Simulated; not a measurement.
# Relaxation around Nb on the C site in C

Nb on the C site in C, a crystal with space group Fd3̄m: neutral, in a supercell of 128 atoms whose total spin moment was set to 1 μB. The atoms were relaxed with PBEsol.

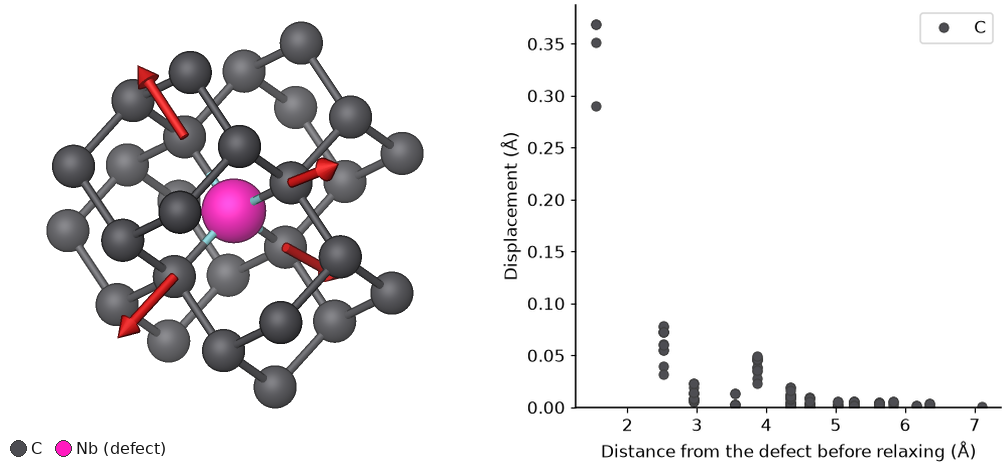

Left: the surroundings of the defect before relaxing, with arrows 4 times as long as the displacements. Right: how far each other atom moves.

The nearest neighbours of the Nb atom are four C. Their distance from it grows from 1.54 to 1.88 Å on average. The largest displacement of another atom is 0.37 Å; beyond 5.0 Å, half the shortest distance between a defect and its periodic image, no atom moves by more than 0.01 Å.

Measured cost: 2.8 min on 4 threads of Intel Xeon 6975P-C (Granite Rapids), shared host (relaxation of atoms, PBEsol, spin-polarised, NbC127, 128 atoms, k-mesh 1×1×1, cutoff 420 eV).
